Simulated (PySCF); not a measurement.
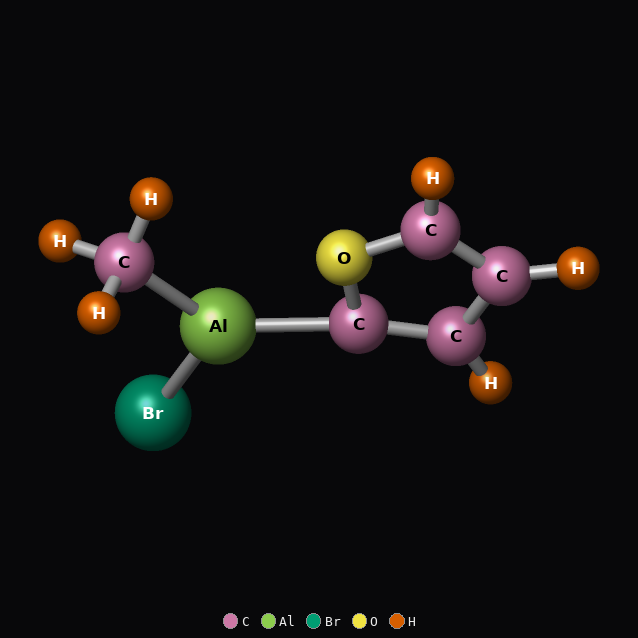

The geometry was computed by an optimisation with GFN2-xTB. No frequency run is at hand to confirm it as a minimum. Method: B3LYP/def2-SVPD, gas phase (PySCF 2.14.0). Excitations: vertical, linear response.

### Give the mean static polarisability at this level.

109.7 bohr³.

### Estimate the lowest vertical singlet excitation.

4.85 eV.

### Estimate the dipole moment.

3.33 D.

### Estimate the LUMO energy (Kohn–Sham orbital).

−1.45 eV.

The geometry is semi-empirical. Around Al, Br such bond lengths and angles can be off by a tenth of an ångström or more and by several degrees, and values that hang on the shape move with them.

Time and hardware: the TDDFT B3LYP/def2-SVPD run behind this (14 atoms in its input) took 53 s of wall time on one thread of Arm Neoverse V1, with a peak memory of 0.89 GiB. The host was shared with other jobs, which can slow a run.
